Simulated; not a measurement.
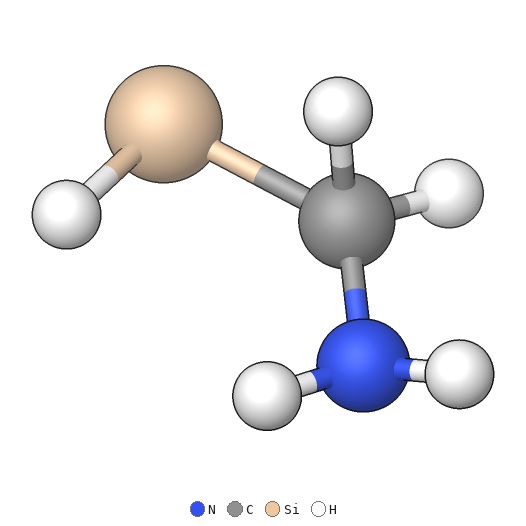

The picture shows a molecular structure as a ball-and-stick model. Every bond is drawn as one stick, whatever its order.

The geometry was computed by an optimisation with PBE0-D4/def2-TZVP. No frequency run is at hand to confirm it as a minimum.

### What is the molecular formula?

CH₅NSi, 8 atoms: 1 carbon, 5 hydrogen, 1 nitrogen and 1 silicon.

### How many sets of symmetry-equivalent atoms are there?

8: 1 N, 1 C, 1 Si, 1 H, 1 H, 1 H, 1 H, 1 H.

### Which point group does it belong to?

C1.

### Count the bonded pairs by element.

2 N–H, 2 C–H, 1 C–N, 1 C–Si, 1 Si–H. Sticks follow a distance rule.

Cost: the PBE0-D4/def2-TZVP run behind this (8 atoms in its input) needed 24 s on 2 threads of Arm Neoverse V1. The host was shared, so the time is rough. The program was a development build.
